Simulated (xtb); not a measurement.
**Frequency calculation, with input and output: CH7BOSi (part 1 of 2)**

- system: CH7BOSi
- method: GFN2-xTB (xtb 6.7.1)

The geometry was optimised with GFN2-xTB.

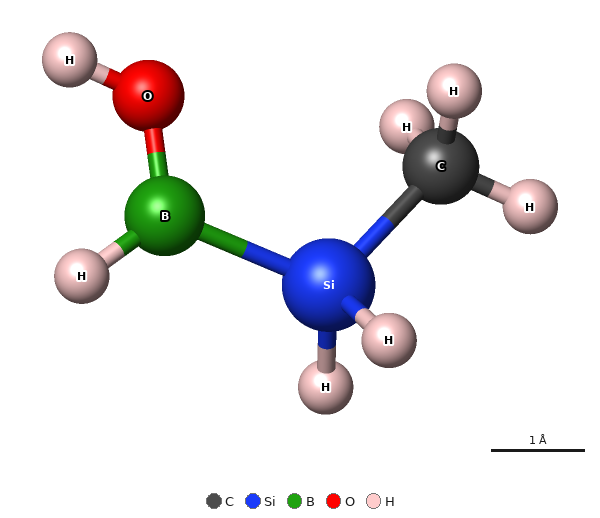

*The structure (ball-and-stick view, seen at a tilt).*

Bond lengths as drawn: B–H 1.19 Å, B–O 1.33 Å, B–Si 1.97 Å, C–H 1.09 Å, C–Si 1.91 Å, H–O 0.96 Å and H–Si 1.48 Å.

Input (coord)
```
$coord
     -0.543220671785      2.808473171896     -1.251130975331  c
      1.003501263960     -0.441799070676     -1.353988768294  si
      0.186270304104     -2.543665850053      1.614336336484  b
     -1.271105380468     -1.519982311081      3.396102407610  o
     -2.589623989403      2.653704602289     -1.182212663566  h
      0.047299844899      3.857497938199      0.412281548610  h
     -0.058203564638      3.928891791187     -2.899690251932  h
      0.239503889035     -1.597687849326     -3.781587639772  h
      3.744133267982      0.003080253583     -1.677982312361  h
      0.936019144050     -4.646723156887      1.863742390412  h
     -1.694611902258     -2.501770621870      4.860092133619  h
$end
```

File input.inp
```
$hess
   sccacc=100
$end
```

Run on 1 thread of Intel Xeon @ 2.70GHz, 189 GiB of memory available, shared host.

Run as:
```bash
xtb coord --input input.inp --hess > run.log 2> xtb.err
```

What the program printed
```
* xtb version 6.7.1
   ID    Z sym.   atoms
    1    6 c      1
    2   14 si     2
    3    5 b      3
    4    8 o      4
    5    1 h      5-11

           -------------------------------------------------
          |                Calculation Setup                |
           -------------------------------------------------

          program call               : xtb coord --input input.inp --hess
          coordinate file            : coord
          omp threads                :                     1

           -------------------------------------------------
          |                 G F N 2 - x T B                 |
           -------------------------------------------------

      * Hamiltonian:
        H0-scaling (s, p, d)           1.850000    2.230000    2.230000
        zeta-weighting                 0.500000
      * Dispersion:
        s8                             2.700000
        a1                             0.520000
        a2                             5.000000
        s9                             5.000000
      * Repulsion:
        kExp                           1.500000    1.000000
        rExp                           1.000000
      * Coulomb:
        alpha                          2.000000
        third order                    shell-resolved
        anisotropic                    true
        a3                             3.000000
        a5                             4.000000
        cn-shift                       1.200000
        cn-exp                         4.000000
        max-rad                        5.000000

          ...................................................
          :                      SETUP                      :
          :.................................................:
          :  # basis functions                  29          :
          :  # atomic orbitals                  28          :
          :  # shells                           16          :
          :  # electrons                        24          :
          :  max. iterations                   250          :
          :  Hamiltonian                  GFN2-xTB          :
          :  restarted?                      false          :
          :  GBSA solvation                  false          :
          :  PC potential                    false          :
          :  electronic temp.          300.0000000     K    :
          :  accuracy                    1.0000000          :
          :  -> integral cutoff          0.2500000E+02      :
          :  -> integral neglect         0.1000000E-07      :
          :  -> SCF convergence          0.1000000E-05 Eh   :
          :  -> wf. convergence          0.1000000E-03 e    :
          :  Broyden damping             0.4000000          :
          :  net charge                          0          :
          :  unpaired electrons                  0          :
          ...................................................

 iter      E             dE          RMSdq      gap      omega  full diag
   1    -12.7227878 -0.127228E+02  0.770E+00    4.17       0.0  T
   2    -12.8607165 -0.137929E+00  0.514E+00    3.23       1.0  T
   3    -12.8725242 -0.118077E-01  0.293E+00    3.60       1.0  T
   4    -12.8728768 -0.352593E-03  0.195E+00    3.37       1.0  T
   5    -12.8841080 -0.112312E-01  0.773E-01    3.54       1.0  T
   6    -12.8845299 -0.421941E-03  0.381E-01    3.58       1.0  T
   7    -12.8845332 -0.323097E-05  0.247E-01    3.56       1.0  T
   8    -12.8846526 -0.119458E-03  0.381E-02    3.57       1.0  T
   9    -12.8846538 -0.116010E-05  0.948E-03    3.57       3.2  T
  10    -12.8846537  0.873799E-07  0.719E-03    3.57       4.2  T
  11    -12.8846538 -0.148879E-06  0.165E-03    3.57      18.2  T
  12    -12.8846538 -0.638684E-08  0.377E-04    3.57      80.1  T
  13    -12.8846538  0.838476E-10  0.226E-04    3.57     133.7  T

   *** convergence criteria satisfied after 13 iterations ***

         #    Occupation            Energy/Eh            Energy/eV
      -------------------------------------------------------------
         1        2.0000           -0.7038894             -19.1538
       ...           ...                  ...                  ...
         6        2.0000           -0.4974910             -13.5374
         7        2.0000           -0.4514374             -12.2842
         8        2.0000           -0.4506181             -12.2619
         9        2.0000           -0.4470682             -12.1653
        10        2.0000           -0.4058024             -11.0424
        11        2.0000           -0.3899375             -10.6107
        12        2.0000           -0.3599068              -9.7936 (HOMO)
        13                         -0.2286851              -6.2228 (LUMO)
        14                         -0.1582692              -4.3067
        15                         -0.1210912              -3.2951
        16                         -0.1183699              -3.2210
        17                         -0.0556582              -1.5145
       ...                                ...                  ...
        28                          0.7172882              19.5184
      -------------------------------------------------------------
                  HL-Gap            0.1312216 Eh            3.5707 eV
             Fermi-level           -0.2942959 Eh           -8.0082 eV

 SCC (total)                   0 d,  0 h,  0 min,  0.006 sec
 SCC setup                      ...        0 min,  0.000 sec (  1.430%)
 Dispersion                     ...        0 min,  0.000 sec (  0.781%)
 classical contributions        ...        0 min,  0.000 sec (  0.261%)
 integral evaluation            ...        0 min,  0.001 sec ( 14.614%)
 iterations                     ...        0 min,  0.003 sec ( 54.332%)
 molecular gradient             ...        0 min,  0.002 sec ( 27.047%)
 printout                       ...        0 min,  0.000 sec (  1.401%)

         :::::::::::::::::::::::::::::::::::::::::::::::::::::
         ::                     SUMMARY                     ::
         :::::::::::::::::::::::::::::::::::::::::::::::::::::
         :: total energy             -12.753312325411 Eh    ::
         :: gradient norm              0.000048997652 Eh/a0 ::
         :: HOMO-LUMO gap              3.570722300800 eV    ::
         ::.................................................::
         :: SCC energy               -12.884646656165 Eh    ::
         :: -> isotropic ES            0.049311014873 Eh    ::
         :: -> anisotropic ES          0.005990383184 Eh    ::
         :: -> anisotropic XC          0.001778165472 Eh    ::
         :: -> dispersion             -0.005349248463 Eh    ::
         :: repulsion energy           0.131334330754 Eh    ::
         :: add. restraining           0.000000000000 Eh    ::
         :: total charge              -0.000000000000 e     ::
         :::::::::::::::::::::::::::::::::::::::::::::::::::::

           -------------------------------------------------
          |                Numerical Hessian                |
           -------------------------------------------------
step length          :   0.00500
SCC accuracy         : 100.00000
Hessian scale factor :   1.00000
frozen atoms in %    :   0.00000    0
RMS gradient         :   0.00005
estimated CPU  time      0.00 min

writing file <hessian>.

 projected vibrational frequencies (cm⁻¹)
eigval :       -0.00    -0.00    -0.00     0.00     0.00     0.00
eigval :       39.11   115.95   124.40   325.74   349.22   547.56
eigval :      604.79   641.50   685.31   757.80   816.44   827.12
eigval :      829.34   847.23   982.44  1136.55  1306.81  1371.23
eigval :     1492.73  1495.50  2135.08  2147.24  2474.17  3028.79
eigval :     3030.31  3041.69  3555.28
           -------------------------------------------------
          |                Property Printout                |
           -------------------------------------------------

    * Orbital Energies and Occupations

         #    Occupation            Energy/Eh            Energy/eV
      -------------------------------------------------------------
         1        2.0000           -0.7038898             -19.1538
         2        2.0000           -0.6918788             -18.8270
         3        2.0000           -0.5905291             -16.0691
         4        2.0000           -0.5455596             -14.8454
         5        2.0000           -0.5292545             -14.4017
         6        2.0000           -0.4974917             -13.5374
         7        2.0000           -0.4514378             -12.2842
         8        2.0000           -0.4506176             -12.2619
         9        2.0000           -0.4470689             -12.1654
        10        2.0000           -0.4058022             -11.0424
        11        2.0000           -0.3899372             -10.6107
        12        2.0000           -0.3599081              -9.7936 (HOMO)
        13                         -0.2286872              -6.2229 (LUMO)
        14                         -0.1582691              -4.3067
        15                         -0.1210917              -3.2951
        16                         -0.1183704              -3.2210
        17                         -0.0556582              -1.5145
        18                         -0.0218639              -0.5949
        19                          0.1211837               3.2976
        20                          0.2005837               5.4582
        21                          0.2387570               6.4969
        22                          0.2469222               6.7191
        23                          0.3063549               8.3363
       ...                                ...                  ...
        28                          0.7172882              19.5184
      -------------------------------------------------------------
                  HL-Gap            0.1312209 Eh            3.5707 eV
             Fermi-level           -0.2942977 Eh           -8.0082 eV
```

Run time: the xtb run behind this (11 atoms in its input) took 0.3 s (wall time) on one thread of Intel Xeon at 2.7 GHz. The machine was shared with other jobs.
